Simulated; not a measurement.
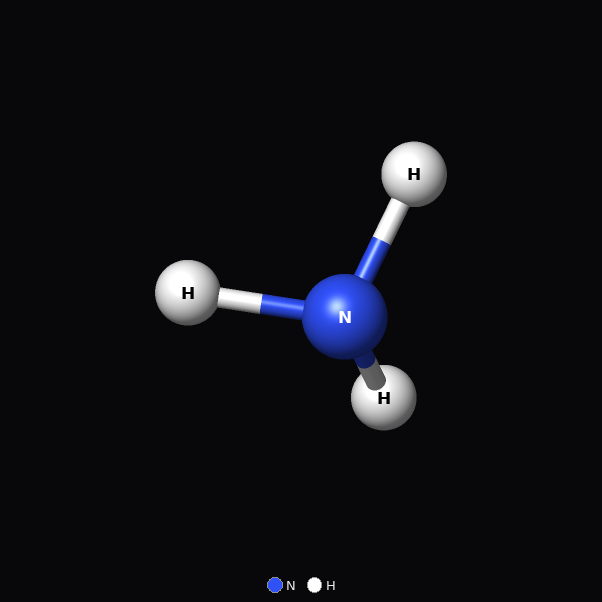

Harmonic vibrations computed with RKS PBE0-D4/def2-TZVP at a stationary point of the same level.

Is this a minimum or a saddle point?

Answer. A minimum: no imaginary frequency, and the lowest mode lies at 1030 cm⁻¹.

List the wavenumbers.

Answer. 6 modes: 1030, 1670, 1670, 3502, 3631, 3631 cm⁻¹.

Cost: the PBE0-D4/def2-TZVP vibrational analysis behind this (4 atoms in its input) took 2.4 s on 2 threads (processor not recorded). The program was a development build.
